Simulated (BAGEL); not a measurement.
# Ge2H6 (Ge(GeH3)H3): HF/def2-SVP (density fitting with qzvpp-jkfit)

What is the energy change on altering one bond length of Ge2H6 (Ge(GeH3)H3) at HF/def2-SVP (density fitting with qzvpp-jkfit)? 

The calculation is run with BAGEL 1.2.2.

## (1) The system as given

The species is Ge2H6 (8 atoms), meant as a singlet with charge 0. As SMILES, `[H][Ge]([H])([H])[GeH3]`. The shape comes from GFN2-xTB, which is rough for such elements, and wasn't checked as a minimum.

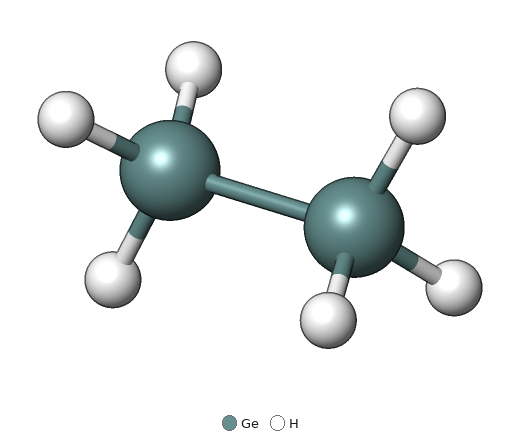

Viewed from a chosen angle; germanium teal, hydrogen white.

## (2) The energy at HF/def2-SVP (density fitting with qzvpp-jkfit)

The input, job.json:

```json
{ "bagel": [

{
  "title": "molecule",
  "basis": "svp",
  "df_basis": "qzvpp-jkfit",
  "angstrom": true,
  "geometry": [
    { "atom": "Ge", "xyz": [      -0.003060,       0.007410,      -1.181420 ] },
    { "atom": "Ge", "xyz": [       0.002720,      -0.006290,       1.181150 ] },
    { "atom": "H", "xyz": [       0.802050,       1.112210,       1.775620 ] },
    { "atom": "H", "xyz": [       0.577430,      -1.264360,       1.754610 ] },
    { "atom": "H", "xyz": [      -1.366140,       0.120300,       1.775810 ] },
    { "atom": "H", "xyz": [       1.373270,      -0.009620,      -1.772570 ] },
    { "atom": "H", "xyz": [      -0.675890,       1.213330,      -1.760140 ] },
    { "atom": "H", "xyz": [      -0.710380,      -1.172980,      -1.773050 ] }
  ]
},

{ "title": "hf" },

{ "title": "print", "file": "orbitals.molden", "orbitals": true }

]}
```

Launch:

```sh
$ BAGEL_NUM_THREADS=1 BAGEL job.json > job.out
```

The program printed:

```text
* using 1 threads per process

  ===============================================================
  ===============================================================

  *** Geometry ***

  { "atom" : "Ge", "xyz" : [     -0.005783,      0.014003,     -2.232560 ] },
  { "atom" : "Ge", "xyz" : [      0.005140,     -0.011886,      2.232050 ] },
  { "atom" : "H", "xyz" : [      1.515655,      2.101772,      3.355436 ] },
  { "atom" : "H", "xyz" : [      1.091185,     -2.389294,      3.315732 ] },
  { "atom" : "H", "xyz" : [     -2.581630,      0.227334,      3.355795 ] },
  { "atom" : "H", "xyz" : [      2.595104,     -0.018179,     -3.349672 ] },
  { "atom" : "H", "xyz" : [     -1.277247,      2.292861,     -3.326183 ] },
  { "atom" : "H", "xyz" : [     -1.342424,     -2.216611,     -3.350579 ] },

  Number of auxiliary basis functions:      640

  Since a DF basis is specified, we compute 2- and 3-index integrals:
    o Being stored without compression. Storage requirement is 0.045 GB

  Number of basis functions:       94
  Number of electrons      :       70

    * METHOD: MOLECULE                             0.39

  *** RHF ***

  === Nuclear Repulsion ===
   330.9218125690

      * DIIS with orbital gradients will be used.

  === RHF iteration (svp) ===
      0      -4153.64438887          0.00582546           0.18
      1      -4153.67974442          0.00177507           0.18
      2      -4153.68278187          0.00065240           0.18
      3      -4153.68298529          0.00009009           0.18
      4      -4153.68299453          0.00002101           0.18
      5      -4153.68299521          0.00000315           0.18
      6      -4153.68299522          0.00000064           0.18
      7      -4153.68299523          0.00000006           0.18
      8      -4153.68299523          0.00000002           0.18
      9      -4153.68299523          0.00000001           0.18
    * SCF iteration converged.

    * Permanent dipole moment:
           (    0.000214,    -0.000877,     0.000659) a.u.

    * METHOD: HF                                   2.09

    * METHOD: PRINT                                0.02

  ===============================================================
```

Run time: 2.7 s. Hardware: 1 thread of Arm Neoverse V2, shared host; peak memory 0.19 GiB.

## (3) The distorted shape

The input, hf.json:

```json
{ "bagel": [

{
  "title": "molecule",
  "basis": "svp",
  "df_basis": "qzvpp-jkfit",
  "angstrom": true,
  "geometry": [
    { "atom": "Ge", "xyz": [    1.639596,   -0.144500,   -1.895023 ] },
    { "atom": "Ge", "xyz": [    1.645376,   -0.158200,    0.467547 ] },
    { "atom": "H", "xyz": [    2.444706,    0.960300,    1.062017 ] },
    { "atom": "H", "xyz": [    2.220086,   -1.416270,    1.041007 ] },
    { "atom": "H", "xyz": [   -1.366140,    0.120300,    1.775810 ] },
    { "atom": "H", "xyz": [    3.015926,   -0.161530,   -2.486173 ] },
    { "atom": "H", "xyz": [    0.966766,    1.061420,   -2.473743 ] },
    { "atom": "H", "xyz": [    0.932276,   -1.324890,   -2.486653 ] }
  ]
},
{
  "title": "hf"
},
{
  "title": "print",
  "file": "orbitals.molden",
  "orbitals": true
}

]}
```

Launch:

```sh
$ BAGEL_NUM_THREADS=1 BAGEL hf.json > hf.out
```

The program printed:

```text
* using 1 threads per process

  ===============================================================
  ===============================================================

  *** Geometry ***

  { "atom" : "Ge", "xyz" : [      3.098387,     -0.273065,     -3.581074 ] },
  { "atom" : "Ge", "xyz" : [      3.109310,     -0.298955,      0.883536 ] },
  { "atom" : "H", "xyz" : [      4.619825,      1.814704,      2.006921 ] },
  { "atom" : "H", "xyz" : [      4.195355,     -2.676362,      1.967218 ] },
  { "atom" : "H", "xyz" : [     -2.581630,      0.227334,      3.355795 ] },
  { "atom" : "H", "xyz" : [      5.699274,     -0.305247,     -4.698186 ] },
  { "atom" : "H", "xyz" : [      1.826923,      2.005793,     -4.674697 ] },
  { "atom" : "H", "xyz" : [      1.761746,     -2.503679,     -4.699093 ] },

  Number of auxiliary basis functions:      640

  Since a DF basis is specified, we compute 2- and 3-index integrals:
    o Being stored without compression. Storage requirement is 0.045 GB

  Number of basis functions:       94
  Number of electrons      :       70

    * METHOD: MOLECULE                             0.39

  *** RHF ***

  === Nuclear Repulsion ===
   322.8462138916

      * DIIS with orbital gradients will be used.

  === RHF iteration (svp) ===
      0      -4153.44533927          0.00671343           0.19
      1      -4153.49236484          0.00313451           0.18
      2      -4153.50163738          0.00128451           0.18
      3      -4153.50301322          0.00026373           0.18
      4      -4153.50307294          0.00005296           0.18
      5      -4153.50307749          0.00001053           0.18
      6      -4153.50307766          0.00000430           0.17
      7      -4153.50307768          0.00000131           0.18
      8      -4153.50307768          0.00000044           0.18
      9      -4153.50307768          0.00000012           0.18
     10      -4153.50307768          0.00000004           0.18
     11      -4153.50307768          0.00000001           0.18
     12      -4153.50307768          0.00000000           0.18
    * SCF iteration converged.

    * Permanent dipole moment:
           (   -1.391280,     0.124794,     0.803375) a.u.

    * METHOD: HF                                   2.65

    * METHOD: PRINT                                0.02

  ===============================================================
```

Wall time 3.3 s (1 thread of Arm Neoverse V2, shared host); peak memory 0.18 GiB.

## (4) Outcome

Level: HF/def2-SVP (density fitting with qzvpp-jkfit).

| quantity | value |
| --- | --- |
| first shape: total energy | -4153.68300 Eh |
| first shape: dipole moment | 0.00 D |
| first shape: HOMO energy | -11.19 eV |
| first shape: LUMO energy | 3.80 eV |
| first shape: HOMO–LUMO gap | 14.98 eV |
| distorted shape: total energy | -4153.50308 Eh |
| distorted shape: dipole moment | 4.10 D |
| distorted shape: HOMO energy | -7.81 eV |
| distorted shape: LUMO energy | -1.02 eV |
| distorted shape: HOMO–LUMO gap | 6.79 eV |
| energy change with the Ge2–H5 bond stretched from 1.498 to 3.295 Å | 4.896 eV |

**Reading.** One bond (distorted shape) is far stretched, which a spin-restricted single reference describes badly; a broken-symmetry solution may lie lower. With the Ge2–H5 bond stretched from 1.498 to 3.295 Å the energy rises by 4.90 eV (113 kcal/mol). The first shape isn't relaxed at this level, so the change isn't measured from a minimum. A restricted reference can't describe the breaking bond well at this length.
